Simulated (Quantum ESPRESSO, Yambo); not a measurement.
SnS2 (1T monolayer), treated twice.

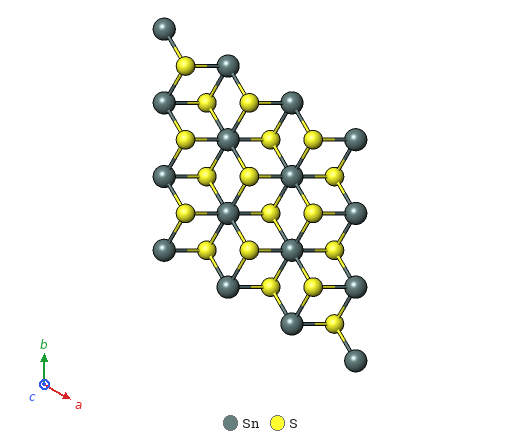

The structure (tin teal, sulfur yellow). 3×3×1 cells are drawn. Some periodic images of atoms are drawn too.

The cell holds 3 atoms: 1 Sn and 2 S. Cell: a = 3.705 Å, b = 3.705 Å, c = 15.000 Å, α = 90.0°, β = 90.0°, γ = 120.0°. It derives from  ([{'formula': 'SnS2', 'spacegroup': 164, 'source': 'prototype of the bulk crystal'}]). Vacuum lies along c.

```xyz
3
Lattice="3.7050 0.0000 0.0000 -1.8525 3.2086 0.0000 0.0000 0.0000 15.0000" Properties=species:S:1:pos:R:3
Sn    0.0000    0.0000    7.5000
S     0.0000    2.1391    8.9803
S     1.8525    1.0695    6.0197
```

The structure was relaxed with PBE. The runs that relaxed it are not among those shown.

The first (Yambo, G0W0 on PBE, norm-conserving files, 6×6×1 mesh, 83 bands, screening to 95.2 eV, Godby-Needs plasmon pole) moved the gap on the mesh from 1.56 eV to 3.14 eV.

Question: What gap does the second give (Yambo, evGW on PBE, norm-conserving files, 6×6×1 mesh, 83 bands, screening to 95.2 eV, Godby-Needs plasmon pole, carried to self-consistency)?

3.74 eV, that is +0.61 eV from the first. Updating W too weakens the screening and widens the gap further.

The many-body steps are scalar-relativistic: spin-orbit coupling is not in them.

Wall times in the study that this comes from, which may hold more runs than are used here (PBE, SnS2, 3 atoms, cutoff 84 Ry), on shared hosts:

| program | run | k-mesh | bands | hardware | runs | wall time |
| --- | --- | --- | --- | --- | --- | --- |
| Quantum ESPRESSO's pw.x | SCF | 9×9×1 | – | 8 MPI ranks of Arm Neoverse V2 | 1 | 16 s |
| Quantum ESPRESSO's pw.x | states at fixed density | 6×6×1 | 83 | 8 MPI ranks of Arm Neoverse V2 | 1 | 14 s |

Each time is that of one step. Some steps read the files of earlier runs, which need not all be listed here.

[Paths, hosts, dates, memory and timing lines, banners, echoed tables and standing remarks are left out of the program output.]

[Logs are printed without paths, hosts, clocks, repeated set-up lines and the standing remarks that a program may print on its own settings, such as how far it seeks lower states.]

[Runs of the session that timed out or met a known fault of the program may be left out.]

[Hosts, paths, dates, database ids (printed as entryN), source tags and the programs' standing remarks are cut or masked in the printed files.]

[This study's Quantum ESPRESSO runs used version 7.5.]
